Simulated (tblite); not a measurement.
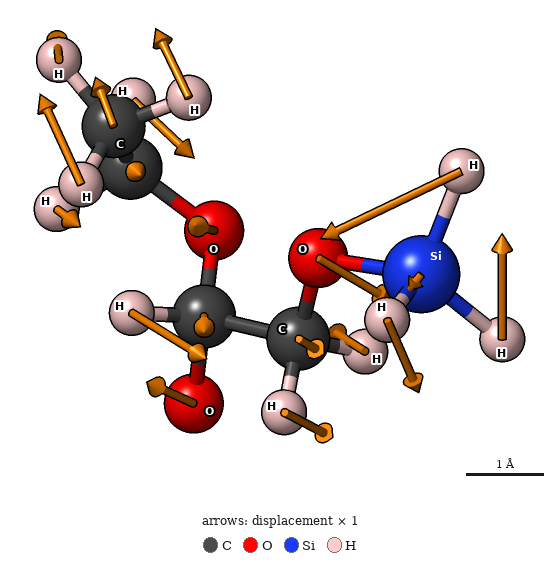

A relaxation of C4H11O3Si (multiplicity 2). The starting structure is drawn; orange arrows show the displacements, at their true length. The two geometries are superimposed by the best rigid fit.

Style: ball-and-stick. Shown from a free direction.

Theory: tblite, GFN2-xTB geometry optimisation, gas phase. 

Question: Describe the change and its energy.

Answer: Over 225 geometry steps the energy falls by 33.4 kcal/mol. The atom that moves furthest after the best rigid fit is an H atom (2.05 Å). Largest moves by element: H 2.05 Å, O 1.68 Å, C 0.80 Å, Si 0.30 Å. Among the contacts that change: C–O 1.426 → 1.264 Å, C–C 1.531 → 1.651 Å, O–Si 1.694 → 1.632 Å, C–H 1.138 → 1.087 Å. Bond angles that change, for instance: C–O–Si 115.3° → 132.3°, O–Si–H 113.2° → 97.8°, C–C–H 114.2° → 99.5°. Among other motions, groups turn about O–Si by about 145°, C–O by about 135°, C–O by about 130°.

The GFN2-xTB geometry optimisation behind this (19 atoms in its input) took 1.5 s of wall time on one thread of Arm Neoverse V2, with a peak memory of 0.18 GiB. The host was shared with other jobs.
